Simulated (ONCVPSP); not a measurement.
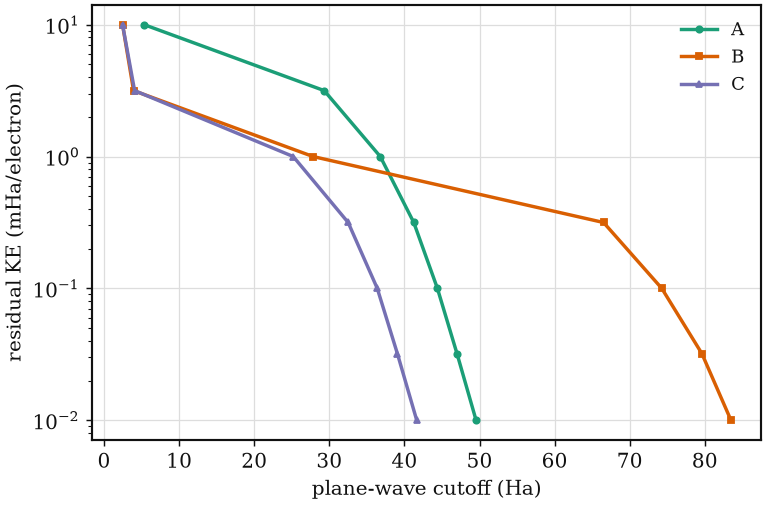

The residual kinetic energy of the 5s wave for 3 variants of one potential.

Base settings:

ONCVPSP 4.0.1 input (lines: element, Z, core and valence counts, functional; n l f; lmax; l rc ep ncon nbas qcut; lloc lpopt rc5 dvloc0; l nproj debl; icmod fcfact rcfact), LDA (Perdew-Wang 92), fully relativistic:

```
  Ag 47.00    8    3  -001012      upf
    1    0    2.00
    2    0    2.00
    2    1    6.00
    3    0    2.00
    3    1    6.00
    3    2   10.00
    4    0    2.00
    4    1    6.00
    4    2   10.00
    5    0    0.50
    5    1    0.50
    2
    0    1.95    0.00    5    8    3.00
    1    3.05    0.00    5    8    2.60
    2    1.10    0.00    4    8    7.80
    4    5    1.00    4.00
    0    2    2.40
    1    1    2.90
    2    2    3.80
    3    6.00    1.30
```

> Match the curves to these variants:
1. base
2. s: nbas 10
3. all radii scaled by 1.07 (s 2.08, p 3.24, d 1.18 bohr)

A = 1, B = 2, C = 3.

Of the 3 potentials behind this page, the base run counted, 3 are unsound (ghost states, missed reference levels or an overlap that isn't positive definite).

Timing: 3 timed runs behind this took 4.6 to 6.2 s of wall time each, on one thread (processor not recorded).
